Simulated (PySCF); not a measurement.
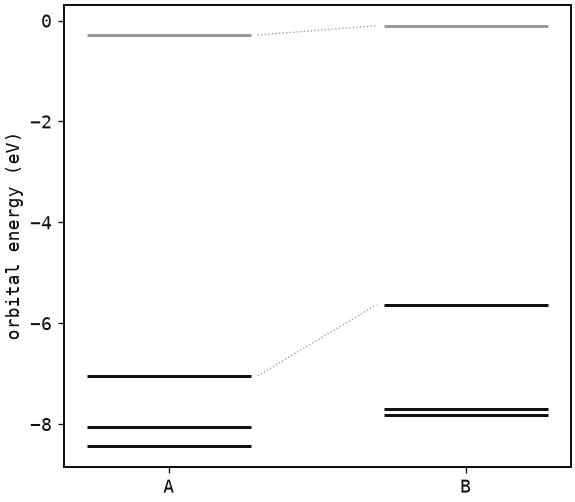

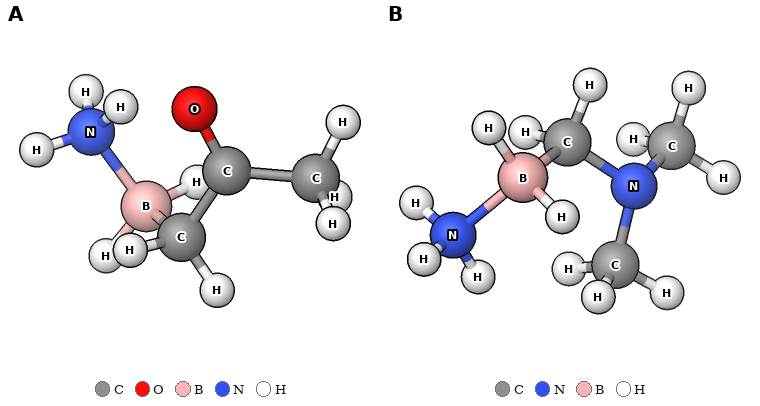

Related molecules: A is C₃H₁₀BNO, SMILES CC(=O)C[BH2-][NH3+]; B is C₃H₁₃BN₂, SMILES CN(C)C[BH2-][NH3+]. Frontier orbital energies, PBE0/def2-SVPD in PySCF 2.14.0, at a GFN2-xTB geometry (no frequency check); drawn are at most three filled levels and, in grey, the LUMO with any level within 0.03 eV of it; dotted lines join the HOMOs and the LUMOs.

Q: What does the change do to the frontier levels?

A: From A to B the HOMO rises by 1.41 eV and the LUMO rises by 0.18 eV, so the separation goes from 6.76 to 5.53 eV.

Limits of at least one run: one conformer of a flexible molecule; the tight-binding geometry is rougher than a DFT one and adds to the error.

Timing: of two timed runs behind this (TDDFT PBE0/def2-SVPD; inputs of 16 to 19 atoms), the shorter took 54 s of wall time and the longer 69 s, on one thread of Arm Neoverse N1. The hosts were shared with other jobs.
